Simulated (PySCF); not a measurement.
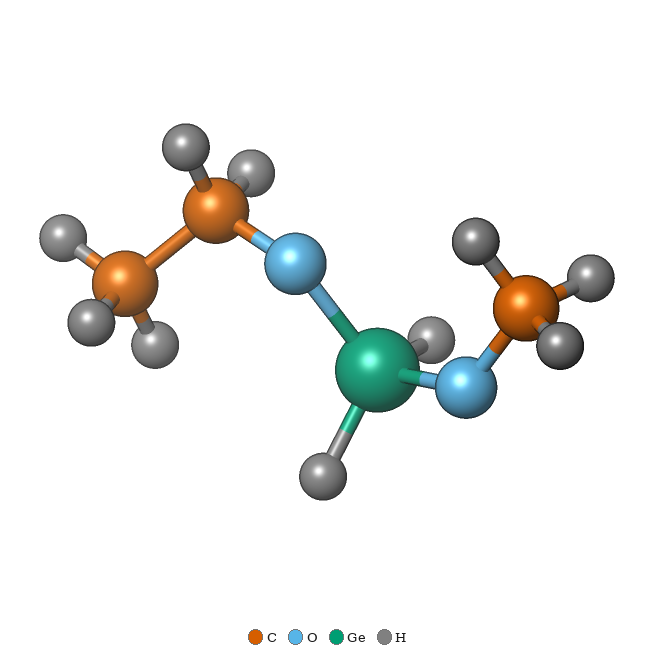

Computed geometry: GFN2-xTB optimisation. No frequency run is at hand to confirm it as a minimum.

What is the molecular formula?

C3H10GeO2, 16 atoms: 3 carbon, 10 hydrogen, 1 germanium and 2 oxygen.

How many bonds of each kind are drawn?

8 C–H, 2 C–O, 2 Ge–O, 2 Ge–H, 1 C–C.

More results for the same structure follow; atom numbers are the same in all pictures, views and colours differ.

### Shape

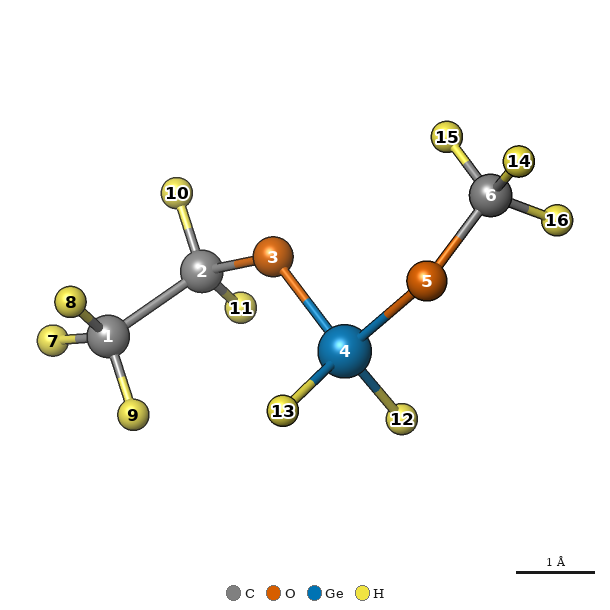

No frequency run is at hand to confirm it as a minimum.

What is the geometry at C6?

C6 has 4 neighbours (O5 at 1.42, H14 at 1.09, H15 at 1.09, H16 at 1.09 Å); the arrangement is tetrahedral.

Describe the coordination of atom 4.

Ge4 has 4 neighbours (O3 at 1.76, O5 at 1.73, H12 at 1.52, H13 at 1.50 Å); the arrangement is tetrahedral.

Describe the coordination of atom 2.

C2 has 4 neighbours (C1 at 1.52, O3 at 1.41, H10 at 1.10, H11 at 1.10 Å); the arrangement is tetrahedral.

What is the geometry at O5?

O5 has 2 neighbours (Ge4 at 1.73, C6 at 1.42 Å); the arrangement is bent.

What is the dihedral angle O3–Ge4–O5–C6?

48° in size, that is gauche.

### NMR shielding

The questions are on isotropic NMR shieldings of the H atoms. No frequency run is at hand to confirm it as a minimum. Properties computed with GIAO PBE0/pcSseg-1 NMR shielding, non-relativistic, gas phase (PySCF 2.14.0).

Give the isotropic NMR shieldings of the H atoms atom by atom.

```csv
atom,σ (ppm)
H7,30.62
H8,30.16
H9,30.65
H10,27.43
H11,27.63
H12,26.18
H13,26.50
H14,27.72
H15,27.64
H16,28.04
```

### Dipole moment

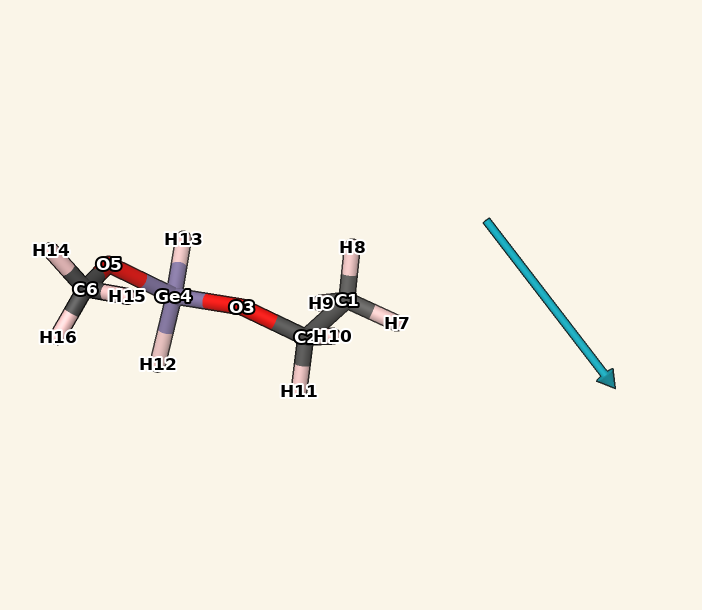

The arrow beside the molecule shows the direction of the dipole moment, from the negative to the positive end (its length means nothing). No frequency run is at hand to confirm it as a minimum. Level of theory: PBE0/pcSseg-1, gas phase (PySCF 2.14.0).

Estimate the dipole moment.

1.68 D; it points from the side of H14 to the side of H7 (the outermost atoms at the two ends).

### Quadrupole coupling

No frequency run is at hand to confirm it as a minimum. Electric field gradients from the ground-state density, PBE0/pcSseg-1 (PySCF 2.14.0), non-relativistic apart from any core potentials.

Give the largest field-gradient component, the quadrupole coupling constant and the asymmetry for 17O at O3 (Q = −25.6 mb), 73Ge at Ge4 (Q = −196 mb), 17O at O5 (Q = −25.6 mb).

| atom | V_zz (a.u.) | e²qQ/h (MHz) | η |
| --- | --- | --- | --- |
| O3 | 1.809 | −10.88 | 0.56 |
| Ge4 | −1.313 | 60.5 | 0.73 |
| O5 | 1.836 | −11.04 | 0.51 |

The geometry is semi-empirical. Around Ge such bond lengths and angles can be off by a tenth of an ångström or more and by several degrees, and values that hang on the shape move with them.

Cost: the PBE0/pcSseg-1 NMR shielding run behind this (16 atoms in its input) took 27 s (wall time) on one thread (processor not recorded).
